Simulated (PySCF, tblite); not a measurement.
# C3H9BrSi: bond homolysis, part 3 of 3

tblite 0.8.0 and PySCF 2.14.0. Atoms count from 0.

### 17 Single point (C₂H₆BrSi radical): M06-2X/def2-TZVP

Geometry: PBE0-D3(BJ)/def2-SVP.

The job: settings as JSON, then the geometry in Å.

```
{"job": {"kind": "sp", "xc": "M06-2X", "basis": "def2-TZVP", "grid": 3}, "charge": 0, "multiplicity": 2}
Si    -0.002224     0.072898     0.158400
C      1.662825    -0.605386    -0.388582
C     -1.241734    -1.293103     0.519416
Br     0.321719     1.252600     2.043300
H      2.071567    -1.273230     0.388239
H      1.554943    -1.178810    -1.322756
H      2.382657     0.208459    -0.558129
H     -1.447669    -1.869118    -0.396633
H     -2.189629    -0.878577     0.892154
H     -0.839092    -1.979903     1.282743
```

What it wrote:

```text
coarse grid: 38936 points
cycle   1  E = -2943.4745823735  dE = -8.733e-01  |g| = 2.542e-01  |ddm| = 1.766e+00
cycle   2  E = -2943.4921723948  dE = -1.759e-02  |g| = 1.841e-01  |ddm| = 3.830e-01
cycle   3  E = -2943.5089199926  dE = -1.675e-02  |g| = 3.282e-02  |ddm| = 1.589e-01
cycle   4  E = -2943.5096266540  dE = -7.067e-04  |g| = 8.520e-03  |ddm| = 5.566e-02
cycle   5  E = -2943.5097225795  dE = -9.593e-05  |g| = 2.441e-03  |ddm| = 2.715e-02
cycle   6  E = -2943.5097350124  dE = -1.243e-05  |g| = 9.645e-04  |ddm| = 1.190e-02
cycle   7  E = -2943.5097360765  dE = -1.064e-06  |g| = 3.854e-04  |ddm| = 2.429e-03
final grid: 126688 points
cycle   8  E = -2943.5102306689  dE = -7.009e-06  |g| = 1.013e-03  |ddm| = 9.326e-03
cycle   9  E = -2943.5102308826  dE = -2.137e-07  |g| = 7.975e-04  |ddm| = 1.515e-03
cycle  10  E = -2943.5102311845  dE = -3.019e-07  |g| = 1.216e-04  |ddm| = 5.778e-04
cycle  11  E = -2943.5102311955  dE = -1.105e-08  |g| = 4.270e-05  |ddm| = 2.097e-04
cycle  12  E = -2943.5102311977  dE = -2.226e-09  |g| = 1.860e-05  |ddm| = 1.158e-04
converged SCF energy = -2943.5102311977
```

It took 31 s on 1 thread of Arm Neoverse V1, shared host; peak memory 0.87 GiB.

### 18 Bond homolysis: M06-2X/def2-TZVP

This step combines the energies above: geometries from PBE0-D3(BJ)/def2-SVP, zero-point and thermal terms from GFN2-xTB.

The job: settings as JSON, then the geometry in Å.

```
{"job": {"kind": "bd", "cap": 8, "geom": {"xc": "PBE0", "basis": "def2-SVP", "d3": "d3bj", "grid": 1}, "level": {"xc": "M06-2X", "basis": "def2-TZVP", "grid": 3}}, "charge": 0, "multiplicity": 1}
C     -0.472869     1.649128    -0.536605
Si     0.103626     0.106466     0.351249
C      1.610272    -0.640387    -0.467790
C     -1.273418    -1.145524     0.540171
Br     0.719779     0.732562     2.427737
H     -0.778489     1.405741    -1.567576
H     -1.333010     2.099935    -0.018663
H      0.330761     2.399704    -0.582245
H      1.963360    -1.521954     0.088500
H      1.371514    -0.953393    -1.497580
H      2.433480     0.088802    -0.510788
H     -1.618300    -1.485531    -0.450289
H     -2.131341    -0.708918     1.073707
H     -0.929134    -2.024224     1.106355
```

Output (the driver's rows laid out field by field):

```text
homolysis bond by bond, M06-2X/def2-TZVP // PBE0-D3(BJ)/def2-SVP

row 1
  atoms                   1 4
  elements                Si Br
  length                  2.2546
  fragments               formula C3H9Si, charge 0, multiplicity 2, smiles C[Si](C)C, kept yes, pieces 1, point_group C3v, largest_spin Si 0.906; formula Br, charge 0, multiplicity 2, smiles [Br], kept yes, pieces 1
  electronic              425.76
  zero_kelvin             421.12
  enthalpy                422.89
  free_energy             382.47

row 2
  atoms                   0 5
  elements                C H
  length                  1.1025
  fragments               formula C3H8BrSi, charge 0, multiplicity 2, smiles [CH2][Si](C)(C)Br, kept yes, pieces 1, point_group C1, largest_spin C 1.014; formula H, charge 0, multiplicity 2, smiles [H], kept yes, pieces 1
  electronic              448.64
  zero_kelvin             411.48
  enthalpy                418.53
  free_energy             377.97

row 3
  atoms                   0 1
  elements                C Si
  length                  1.8709
  fragments               formula CH3, charge 0, multiplicity 2, smiles [CH3], kept yes, pieces 1, point_group D3h, largest_spin C 1.11; formula C2H6BrSi, charge 0, multiplicity 2, smiles C[Si](C)Br, kept yes, pieces 1, point_group Cs, largest_spin Si 0.847
  electronic              393.91
  zero_kelvin             372.44
  enthalpy                377.23
  free_energy             326.97
```

It took 7.4 min on 1 thread of Arm Neoverse V1, shared host; peak memory 0.87 GiB.

Some single points behind these values are not shown above.

Dissociation energies (kJ/mol, gas phase, 298 K for the thermal columns):

```tsv
bond	fragments	electronic	enthalpy	free energy
Si1–Br4	C[Si](C)C + [Br]	425.8	422.9	382.5
C0–H5	[CH2][Si](C)(C)Br + [H]	448.6	418.5	378.0
C0–Si1	[CH3] + C[Si](C)Br	393.9	377.2	327.0
```

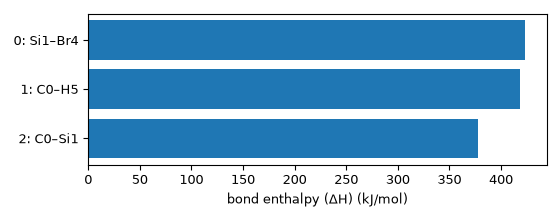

Dissociation energies, as enthalpies.

### 19 Single point (C₃H₉BrSi): r2SCAN/aug-pcseg-1

Geometry: PBE0-D3(BJ)/def2-SVP.

Settings changed since step 18:

```diff
@@ -1,2 +1,2 @@
-{"job": {"kind": "bd", "cap": 8, "geom": {"xc": "PBE0", "basis": "def2-SVP", "d3": "d3bj", "grid": 1}, "level": {"xc": "M06-2X", "basis": "def2-TZVP", "grid": 3}}, "charge": 0, "multiplicity": 1}
+{"job": {"kind": "sp", "xc": "r2SCAN", "basis": "aug-pcseg-1", "grid": 3, "scf": {"guess": "atom"}}, "charge": 0, "multiplicity": 1}
 C     -0.472869     1.649128    -0.536605
```

What it wrote:

```text
final grid: 170232 points
cycle   1  E = -2982.4083877751  dE =  9.914e-01  |g| = 1.543e+00  |ddm| = 8.810e+00
cycle   2  E = -2981.8793981476  dE =  5.290e-01  |g| = 1.911e+00  |ddm| = 5.903e+00
cycle   3  E = -2983.0099837337  dE = -1.131e+00  |g| = 2.158e-01  |ddm| = 4.793e+00
cycle   4  E = -2983.0221822760  dE = -1.220e-02  |g| = 1.157e-01  |ddm| = 1.268e+00
cycle   5  E = -2983.0263468033  dE = -4.165e-03  |g| = 1.404e-02  |ddm| = 3.992e-01
cycle   6  E = -2983.0264004971  dE = -5.369e-05  |g| = 6.300e-03  |ddm| = 7.186e-02
cycle   7  E = -2983.0264135862  dE = -1.309e-05  |g| = 7.484e-04  |ddm| = 2.016e-02
cycle   8  E = -2983.0264137251  dE = -1.389e-07  |g| = 2.356e-04  |ddm| = 3.285e-03
cycle   9  E = -2983.0264137419  dE = -1.683e-08  |g| = 3.640e-05  |ddm| = 1.019e-03
cycle  10  E = -2983.0264137424  dE = -4.829e-10  |g| = 3.963e-06  |ddm| = 1.728e-04
converged SCF energy = -2983.0264137424
```

It took 51 s on 1 thread of Arm Neoverse V1, shared host; peak memory 0.78 GiB.

### 20 Single point (C3H9Si radical): r2SCAN/aug-pcseg-1

Geometry: PBE0-D3(BJ)/def2-SVP.

The job: settings as JSON, then the geometry in Å.

```
{"job": {"kind": "sp", "xc": "r2SCAN", "basis": "aug-pcseg-1", "grid": 3, "scf": {"guess": "atom"}}, "charge": 0, "multiplicity": 2}
C     -0.458318     1.655184    -0.541513
Si     0.109644     0.122570     0.403873
C      1.614770    -0.649112    -0.434256
C     -1.291760    -1.136991     0.520942
H     -0.753654     1.384866    -1.570903
H     -1.325786     2.126285    -0.054285
H      0.343864     2.406246    -0.606568
H      1.971489    -1.533287     0.115893
H      1.360642    -0.968733    -1.460509
H      2.447466     0.067820    -0.500911
H     -1.605844    -1.458297    -0.488006
H     -2.171137    -0.712384     1.029040
H     -0.977760    -2.032980     1.078051
```

What it wrote:

```text
final grid: 149808 points
cycle   1  E = -408.4535631174  dE =  7.790e-01  |g| = 1.085e+00  |ddm| = 3.994e+00
cycle   2  E = -407.9580044205  dE =  4.956e-01  |g| = 1.330e+00  |ddm| = 3.711e+00
cycle   3  E = -409.0601653644  dE = -1.102e+00  |g| = 9.653e-02  |ddm| = 2.939e+00
cycle   4  E = -409.0659620257  dE = -5.797e-03  |g| = 4.193e-02  |ddm| = 6.113e-01
cycle   5  E = -409.0671448440  dE = -1.183e-03  |g| = 2.828e-03  |ddm| = 1.869e-01
cycle   6  E = -409.0671498219  dE = -4.978e-06  |g| = 7.846e-04  |ddm| = 2.298e-02
cycle   7  E = -409.0671501681  dE = -3.463e-07  |g| = 4.965e-04  |ddm| = 5.346e-03
cycle   8  E = -409.0671503407  dE = -1.726e-07  |g| = 9.688e-05  |ddm| = 1.654e-03
cycle   9  E = -409.0671503460  dE = -5.258e-09  |g| = 7.272e-05  |ddm| = 6.113e-04
converged SCF energy = -409.0671503460
```

It took 45 s on 1 thread of Arm Neoverse V1, shared host; peak memory 0.78 GiB.

### 21 Single point (C3H8BrSi radical): r2SCAN/aug-pcseg-1

Geometry: PBE0-D3(BJ)/def2-SVP.

The job: settings as JSON, then the geometry in Å.

```
{"job": {"kind": "sp", "xc": "r2SCAN", "basis": "aug-pcseg-1", "grid": 3, "scf": {"guess": "atom"}}, "charge": 0, "multiplicity": 2}
C     -0.470609     1.588701    -0.583560
Si     0.094469     0.134681     0.401415
C      1.683462    -0.582062    -0.273497
C     -1.262503    -1.138903     0.580080
Br     0.586804     0.864758     2.486269
H     -1.511965     1.930635    -0.587454
H      0.223272     2.220487    -1.149290
H      2.026341    -1.411357     0.363855
H      1.544840    -0.961696    -1.298521
H      2.474175     0.183364    -0.289352
H     -1.566906    -1.519758    -0.408459
H     -2.147097    -0.705690     1.070935
H     -0.914110    -1.987624     1.187977
```

What it wrote:

```text
final grid: 160424 points
cycle   1  E = -2981.4376151849  dE =  1.298e+00  |g| = 1.219e+00  |ddm| = 5.080e+00
cycle   2  E = -2978.7506012063  dE =  2.687e+00  |g| = 2.087e+00  |ddm| = 2.361e+01
cycle   3  E = -2982.2598031095  dE = -3.509e+00  |g| = 3.485e-01  |ddm| = 2.361e+01
cycle   4  E = -2982.3107101122  dE = -5.091e-02  |g| = 2.749e-01  |ddm| = 1.544e+00
cycle   5  E = -2982.3604069199  dE = -4.970e-02  |g| = 4.963e-02  |ddm| = 7.644e-01
cycle   6  E = -2982.3618725358  dE = -1.466e-03  |g| = 2.617e-02  |ddm| = 2.567e-01
cycle   7  E = -2982.3623060790  dE = -4.335e-04  |g| = 8.720e-03  |ddm| = 9.484e-02
cycle   8  E = -2982.3623472381  dE = -4.116e-05  |g| = 3.440e-03  |ddm| = 3.297e-02
cycle   9  E = -2982.3623553157  dE = -8.078e-06  |g| = 1.074e-03  |ddm| = 1.273e-02
cycle  10  E = -2982.3623561166  dE = -8.010e-07  |g| = 4.796e-04  |ddm| = 4.256e-03
cycle  11  E = -2982.3623562926  dE = -1.760e-07  |g| = 1.137e-04  |ddm| = 1.928e-03
cycle  12  E = -2982.3623563033  dE = -1.068e-08  |g| = 4.420e-05  |ddm| = 4.911e-04
cycle  13  E = -2982.3623563046  dE = -1.323e-09  |g| = 1.204e-05  |ddm| = 1.256e-04
converged SCF energy = -2982.3623563046
```

It took 94 s on 1 thread of Arm Neoverse V1, shared host; peak memory 0.75 GiB.

### 22 Single point (H radical): r2SCAN/aug-pcseg-1

Geometry: atom.

The job: settings as JSON, then the geometry in Å.

```
{"job": {"kind": "sp", "xc": "r2SCAN", "basis": "aug-pcseg-1", "grid": 3, "scf": {"guess": "atom"}}, "charge": 0, "multiplicity": 2}
H      0.000000     0.000000     0.000000
```

What it wrote:

```text
final grid: 9808 points
cycle   1  E = -0.4970298523  dE = -4.721e-02  |g| = 3.806e-02  |ddm| = 4.241e-01
cycle   2  E = -0.4992395477  dE = -2.210e-03  |g| = 1.142e-03  |ddm| = 1.015e-01
cycle   3  E = -0.4992414761  dE = -1.928e-06  |g| = 4.136e-06  |ddm| = 3.017e-03
cycle   4  E = -0.4992414762  dE = -2.422e-11  |g| = 2.747e-07  |ddm| = 1.558e-05
converged SCF energy = -0.4992414762
```

Run time: 0.1 s. Hardware: 1 thread of Arm Neoverse V1, shared host.

### 23 Single point (CH₃ radical): r2SCAN/aug-pcseg-1

Geometry: PBE0-D3(BJ)/def2-SVP.

The job: settings as JSON, then the geometry in Å.

```
{"job": {"kind": "sp", "xc": "r2SCAN", "basis": "aug-pcseg-1", "grid": 3, "scf": {"guess": "atom"}}, "charge": 0, "multiplicity": 2}
C     -0.558105     1.890895    -0.687703
H     -0.763878     1.302340    -1.582281
H     -1.329789     2.015311     0.072550
H      0.419109     2.355817    -0.553914
```

What it wrote:

```text
final grid: 43544 points
cycle   1  E = -39.6976657040  dE = -6.034e-02  |g| = 4.333e-01  |ddm| = 1.324e+00
cycle   2  E = -39.6654848396  dE =  3.218e-02  |g| = 4.737e-01  |ddm| = 7.262e-01
cycle   3  E = -39.8033289522  dE = -1.378e-01  |g| = 1.940e-02  |ddm| = 4.383e-01
cycle   4  E = -39.8036095774  dE = -2.806e-04  |g| = 2.302e-03  |ddm| = 6.218e-02
cycle   5  E = -39.8036171949  dE = -7.618e-06  |g| = 6.083e-04  |ddm| = 8.766e-03
cycle   6  E = -39.8036178364  dE = -6.415e-07  |g| = 8.239e-05  |ddm| = 2.076e-03
cycle   7  E = -39.8036178471  dE = -1.069e-08  |g| = 7.097e-06  |ddm| = 2.476e-04
cycle   8  E = -39.8036178472  dE = -4.455e-11  |g| = 1.544e-06  |ddm| = 1.999e-05
converged SCF energy = -39.8036178472
```

It took 2 s on 1 thread of Arm Neoverse V1, shared host.

### 24 Single point (C2H6BrSi radical): r2SCAN/aug-pcseg-1

Geometry: PBE0-D3(BJ)/def2-SVP.

The job: settings as JSON, then the geometry in Å.

```
{"job": {"kind": "sp", "xc": "r2SCAN", "basis": "aug-pcseg-1", "grid": 3, "scf": {"guess": "atom"}}, "charge": 0, "multiplicity": 2}
Si    -0.002224     0.072898     0.158400
C      1.662825    -0.605386    -0.388582
C     -1.241734    -1.293103     0.519416
Br     0.321719     1.252600     2.043300
H      2.071567    -1.273230     0.388239
H      1.554943    -1.178810    -1.322756
H      2.382657     0.208459    -0.558129
H     -1.447669    -1.869118    -0.396633
H     -2.189629    -0.878577     0.892154
H     -0.839092    -1.979903     1.282743
```

What it wrote:

```text
final grid: 126688 points
cycle   1  E = -2942.6338346200  dE =  7.321e-01  |g| = 9.212e-01  |ddm| = 3.584e+00
cycle   2  E = -2942.1563272240  dE =  4.775e-01  |g| = 1.192e+00  |ddm| = 2.857e+00
cycle   3  E = -2943.0691425620  dE = -9.128e-01  |g| = 1.290e-01  |ddm| = 2.387e+00
cycle   4  E = -2943.0785537966  dE = -9.411e-03  |g| = 7.088e-02  |ddm| = 5.951e-01
cycle   5  E = -2943.0817274596  dE = -3.174e-03  |g| = 1.430e-02  |ddm| = 1.909e-01
cycle   6  E = -2943.0818621668  dE = -1.347e-04  |g| = 5.250e-03  |ddm| = 5.080e-02
cycle   7  E = -2943.0818827482  dE = -2.058e-05  |g| = 7.627e-04  |ddm| = 1.523e-02
cycle   8  E = -2943.0818832593  dE = -5.110e-07  |g| = 2.953e-04  |ddm| = 3.394e-03
cycle   9  E = -2943.0818833352  dE = -7.590e-08  |g| = 8.610e-05  |ddm| = 1.285e-03
cycle  10  E = -2943.0818833421  dE = -6.916e-09  |g| = 3.308e-05  |ddm| = 4.380e-04
converged SCF energy = -2943.0818833421
```

It took 41 s on 1 thread of Arm Neoverse V1, shared host; peak memory 0.74 GiB.

### 25 Bond homolysis: r2SCAN/aug-pcseg-1

This step combines the energies above: geometries from PBE0-D3(BJ)/def2-SVP, zero-point and thermal terms from GFN2-xTB.

The job: settings as JSON, then the geometry in Å.

```
{"job": {"kind": "bd", "cap": 8, "geom": {"xc": "PBE0", "basis": "def2-SVP", "d3": "d3bj", "grid": 1}, "level": {"xc": "r2SCAN", "basis": "aug-pcseg-1", "grid": 3, "scf": {"guess": "atom"}}}, "charge": 0, "multiplicity": 1}
C     -0.472869     1.649128    -0.536605
Si     0.103626     0.106466     0.351249
C      1.610272    -0.640387    -0.467790
C     -1.273418    -1.145524     0.540171
Br     0.719779     0.732562     2.427737
H     -0.778489     1.405741    -1.567576
H     -1.333010     2.099935    -0.018663
H      0.330761     2.399704    -0.582245
H      1.963360    -1.521954     0.088500
H      1.371514    -0.953393    -1.497580
H      2.433480     0.088802    -0.510788
H     -1.618300    -1.485531    -0.450289
H     -2.131341    -0.708918     1.073707
H     -0.929134    -2.024224     1.106355
```

Output (the driver's rows laid out field by field):

```text
homolysis bond by bond, r2SCAN/aug-pcseg-1 // PBE0-D3(BJ)/def2-SVP

row 1
  atoms                   1 4
  elements                Si Br
  length                  2.2546
  fragments               formula C3H9Si, charge 0, multiplicity 2, smiles C[Si](C)C, kept yes, pieces 1, point_group C3v, largest_spin Si 0.892; formula Br, charge 0, multiplicity 2, smiles [Br], kept yes, pieces 1
  electronic              430.54
  zero_kelvin             425.89
  enthalpy                427.66
  free_energy             387.24

row 2
  atoms                   0 5
  elements                C H
  length                  1.1025
  fragments               formula C3H8BrSi, charge 0, multiplicity 2, smiles [CH2][Si](C)(C)Br, kept yes, pieces 1, point_group C1, largest_spin C 0.997; formula H, charge 0, multiplicity 2, smiles [H], kept yes, pieces 1
  electronic              432.72
  zero_kelvin             395.57
  enthalpy                402.61
  free_energy             362.06

row 3
  atoms                   0 1
  elements                C Si
  length                  1.8709
  fragments               formula CH3, charge 0, multiplicity 2, smiles [CH3], kept yes, pieces 1, point_group D3h, largest_spin C 1.098; formula C2H6BrSi, charge 0, multiplicity 2, smiles C[Si](C)Br, kept yes, pieces 1, point_group Cs, largest_spin Si 0.827
  electronic              369.97
  zero_kelvin             348.5
  enthalpy                353.29
  free_energy             303.03
```

It took 3.9 min on 1 thread of Arm Neoverse V1, shared host; peak memory 0.74 GiB.

Some single points behind these values are not shown above.

Dissociation energies (kJ/mol, gas phase, 298 K for the thermal columns):

```tsv
bond	fragments	electronic	enthalpy	free energy
Si1–Br4	C[Si](C)C + [Br]	430.5	427.7	387.2
C0–H5	[CH2][Si](C)(C)Br + [H]	432.7	402.6	362.1
C0–Si1	[CH3] + C[Si](C)Br	370.0	353.3	303.0
```

### 26 Outcome

What follows sums up all 3 parts.

| quantity | value |
| --- | --- |
| strongest single infrared mode (GFN2-xTB) | 864 cm⁻¹, 328 km/mol |
| zero-point energy (GFN2-xTB) | 70.0 kcal/mol |
| point group | C3v |
| rotational constants (main isotopes) | 3.11, 1.45, 1.45 GHz |
| bond enthalpy (ΔH), Si1–Br4 (M06-2X/def2-TZVP) | 422.9 kJ/mol |
| bond enthalpy (ΔH), C0–H5 (M06-2X/def2-TZVP) | 418.5 kJ/mol |
| bond enthalpy (ΔH), C0–Si1 (M06-2X/def2-TZVP) | 377.2 kJ/mol |
| bond enthalpy (ΔH), Si1–Br4 (r2SCAN/aug-pcseg-1) | 427.7 kJ/mol |
| bond enthalpy (ΔH), C0–H5 (r2SCAN/aug-pcseg-1) | 402.6 kJ/mol |

In words: No mode is imaginary among the 36: a minimum at this level. Unscaled tight-binding wavenumbers are off by several per cent, some by more. Its intensities can rank the bands wrongly. The optimisation took 7 steps and gained 0.063 eV; among the close pairs (by a distance rule), Si1–C2 changed most, from 1.897 to 1.870 Å (PBE0/def2-SVP). No frequency check was run at this level, so the end point may be a saddle. Steps that list no spin-orbit terms leave them out, which matters at and beside the heavy atoms. At M06-2X/def2-TZVP the bond enthalpy (ΔH) runs from 377.2 kJ/mol (C0–Si1) to 422.9 kJ/mol (Si1–Br4). At r2SCAN/aug-pcseg-1 the bond enthalpy (ΔH) runs from 353.3 kJ/mol (C0–Si1) to 427.7 kJ/mol (Si1–Br4).
